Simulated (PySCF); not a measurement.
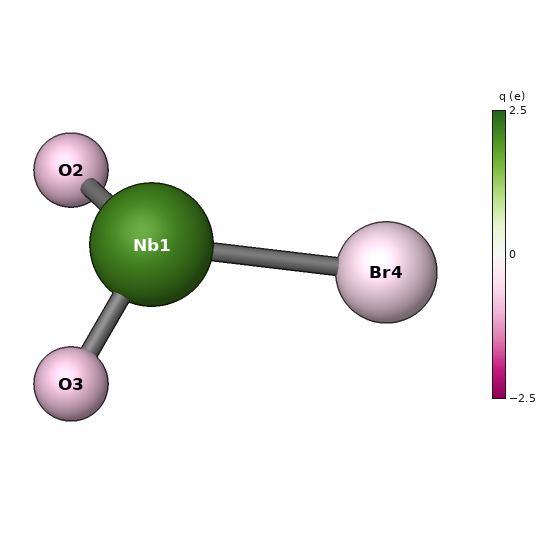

Atoms are coloured by their atomic polar tensor charges. Charge 0, singlet. The geometry was computed by an optimisation with PBE0/def2-SVP with core potentials. Method: RKS-based PBE0, Nb def2-SVP with ECP28, O def2-SVP, Br def2-SVP; scalar-relativistic core potentials; density fitting (PySCF 2.14.0).

List the atomic polar tensor charges.

```tsv
atom	value (e)
Nb1	2.11
O2	−0.79
O3	−0.79
Br4	−0.53
```

The search tried a few shapes and spins; others may lie lower.

Cost: the PySCF run behind this (4 atoms in its input) took 27 s of wall time on 4 threads (processor not recorded).
